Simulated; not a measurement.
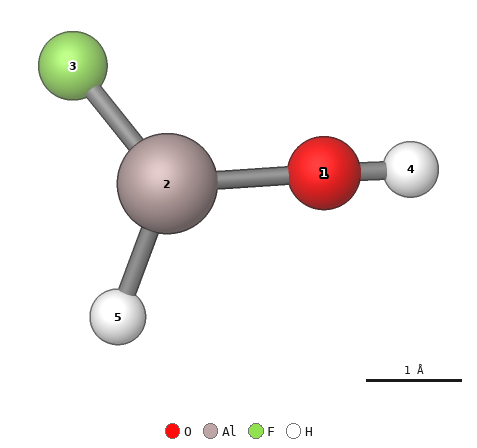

**Figure 1.** The structure (ball-and-stick view, seen on its broad side; atoms are numbered from 1 in the order of the input). Sticks mark near contacts. Bond lengths as drawn: Al–F 1.66 Å, Al–H 1.53 Å, Al–O 1.66 Å and H–O 0.94 Å.

# Single-point calculation of AlH₂OF

- system: AlH₂OF
- method: r2SCAN/6-31G*, RKS, dispersion D4

Input
```yaml
crystal:
  periodic: [false, false, false]
  atoms:
    - {symbol: O, position_ang: [0.410350, -1.058070, -1.597960]}
    - {symbol: Al, position_ang: [1.361670, -0.069740, -0.668380]}
    - {symbol: F, position_ang: [2.878010, -0.533420, -0.176600]}
    - {symbol: H, position_ang: [-0.022920, -1.576360, -2.258320]}
    - {symbol: H, position_ang: [1.247130, 1.405540, -1.075280]}
basis:
  gaussian:
    orbitals: "6-31G*"
    ghost_atoms: [{symbol: N, position_ang: [-1.179010, 0.730040, 0.614220]}, {symbol: Si, position_ang: [0.080800, -0.251760, 1.162260]}, {symbol: F, position_ang: [-0.759630, -1.032980, 2.323850]}, {symbol: H, position_ang: [-2.106210, 0.783790, 1.008890]}, {symbol: H, position_ang: [-1.048670, 1.334280, -0.179860]}]
hamiltonian:
  xc: {name: r2SCAN}
  dispersion: d4
```

Machine: 1 thread of Intel Xeon @ 2.50GHz (Skylake/Cascade Lake), 189 GiB of memory available, shared host.

Launched with:
```bash
dft run run.yaml --threads 1 --pin off --max-ram 2610MiB --events-out events.jsonl --progress --plain --runs-dir runs
```

The program's output
```
Functional definition: r2SCAN
  name "r2SCAN"
  parameter k0 = 0.174
  parameter k1 = 0.065
  parameter a1 = 4.9479
  exchange = r2scan_x(k0 = k0, k1 = k1, a1 = a1)
  correlation = r2scan_c
973 factors; their error is unknown
mean field evaluation 1: about -11385.5929 eV, gradient 6.5e1 eV
mean field evaluation 2: about -11350.0510 eV, gradient 1.4e2 eV
mean field evaluation 4: about -11392.3751 eV, gradient 1.3e1 eV
mean field evaluation 8: about -11392.6243 eV, gradient 8.2e-2 eV
mean field -11392.62435323 eV, -418.6712227832 hartree, gradient 5.3e-5 eV, S^2 0.000000; 0 other end points of the search recorded, 0 dependent functions left out
reference -11392.62437113 eV, -418.6712234408 hartree; 16, 16 occupied and 90, 90 virtual orbitals, 973 factors
Total energy: -11392.63677894 eV, -418.6716794196 hartree
```

Key numbers

```tsv
quantity	value
outcome	converged
total energy	−418.671679 hartree
SCF energy	−418.671223 hartree
dispersion energy	−0.000456 hartree
basis functions	106
SCF solution under orbital rotations	stable
wall time	8.4 s
peak memory	0.16 GiB
```
